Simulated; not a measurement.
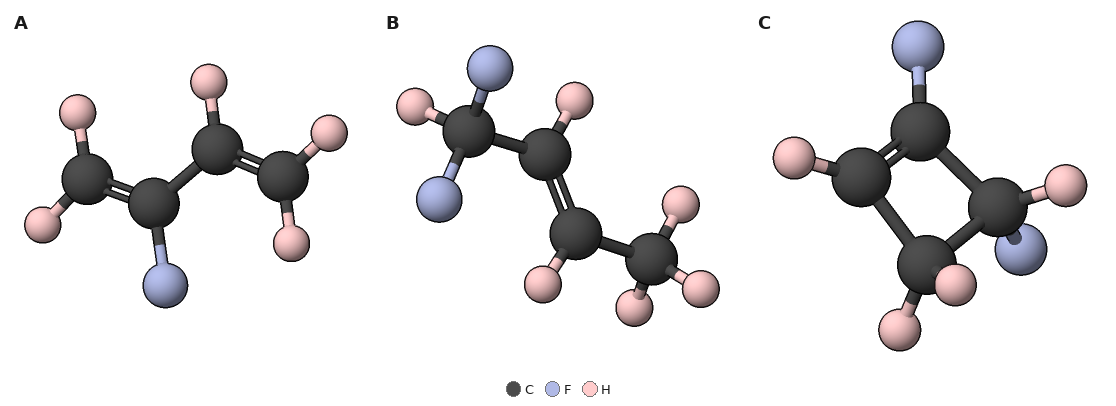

Source: calculation with the program.

Question: Which panel belongs to which SMILES?
(1) C=CC(=C)F
(2) FC1=CC[C@H]1F
(3) C/C=C/C(F)F

Answer: A is (1), B is (3), C is (2).

Run times: 3 timed runs behind this (inputs of 10 to 12 atoms) took 6.5 to 9 s of wall time each, on 4 threads of Arm Neoverse V1 or Arm Neoverse V2. The hosts were shared, and the program was a development build.
